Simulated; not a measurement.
# Sc (model cell, started as body-centred cubic), mode at q = (0, 0.25, 0.25) of 63.3i cm⁻¹, pattern of space group no. 11: energy from the parent against largest atomic shift, fitted and tested on a withheld row

System: Sc (model cell, started as body-centred cubic), mode at q = (0, 0.25, 0.25) of 63.3i cm⁻¹, pattern of space group no. 11, 4 Sc in the cell. Cell as run: a = 3.141, b = 5.129, c = 6.014 Å, angles 90.0, 100.0, 90.0°, 4 atoms. From the study “Sc (model cell, started as body-centred cubic): following an unstable mode”.

Method: DFT PBEsol, scalar-relativistic, plane waves, PAW; PAW set soft_1. Settings shared by all rows: cutoff 420 eV, Methfessel-Paxton occupations, smearing width 0.2 eV. Each path keeps the symmetry of its pattern, so a lower phase may lie along a pattern not tried. The starting cell was built on a prototype and not taken from a measurement, so the phase need not exist.

Results; the value marked ? is withheld:

```csv
largest atomic shift (Å),energy from the parent (meV/atom)
0,0.00
0.04,-0.46
0.08,?
0.14,-2.81
0.22,-0.56
0.32,15.75
```

Fit the rows given and predict the energy from the parent at largest atomic shift = 0.08 Å.

**Law.** Measured from the parent, where it is zero, the energy is expanded in even powers of the amplitude, as for a mode whose two signs are alike. In symbols, E = c2 u² + c4 u⁴ + c6 u⁶, with energy from the parent in meV/atom.

**Fit.** Least squares on 4 rows gives c2 = -251.716, c4 = 5861.59 and c6 = -18568.5.

```csv
largest atomic shift (Å),computed,fit,computed − fit
0.04,-0.46,-0.388,-0.072
0.14,-2.81,-2.822,0.012
0.22,-0.56,-0.557,-0.003
0.32,15.75,15.750,0.000
```

The quadratic term is negative, so the parent is unstable along this mode; the fit's minimum lies at u = 0.156 Å, 2.92 meV/atom down.

**Prediction.** At largest atomic shift = 0.08 Å the law predicts -1.376 meV/atom. The computed value is -1.51 meV/atom, 0.134 below the prediction. The row lies between fitted rows, so this is an interpolation.

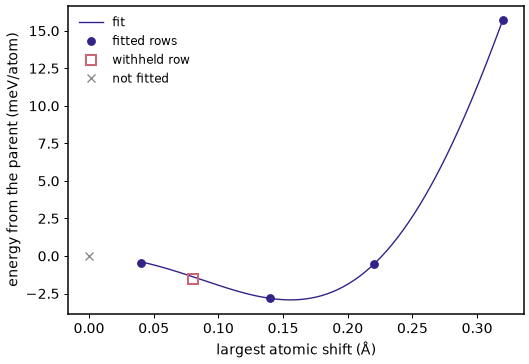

The rows, the fitted law and the withheld row.

Measured cost of this study's runs, whether or not they are used above (PBEsol, Sc, cutoff 420 eV), all on 8 threads of Arm Neoverse V2, shared host:

| run | atoms | k-mesh | q-mesh | runs | wall time |
| --- | --- | --- | --- | --- | --- |
| SCF | 1 | 8×8×8 | – | 1 | 0.73 s |
| cell relaxation | 1 | 16×16×16 | – | 2 | 1.1 to 1.4 s each |
| DFPT phonons | 1 | 16×16×16 | 4×4×4 | 1 | 49 s |
| SCF | 2 | 14×14×8 | – | 8 | 1.2 to 1.6 s each |
| cell relaxation | 2 | 14×14×8 | – | 1 | 9.6 s |
| cell relaxation | 2 | 15×15×8 | – | 1 | 1.5 s |
| DFPT phonons | 2 | 15×15×8 | – | 1 | 8.4 s |
| SCF | 4 | 14×8×8 | – | 6 | 4.7 to 6.3 s each |

[Logs are printed without paths, hosts, clocks, repeated set-up lines and the standing remarks that a program may print on its own settings, such as how far it seeks lower states.]

[Hosts, paths, dates, database ids (printed as entryN), source tags and the programs' standing remarks are cut or masked in the printed files.]
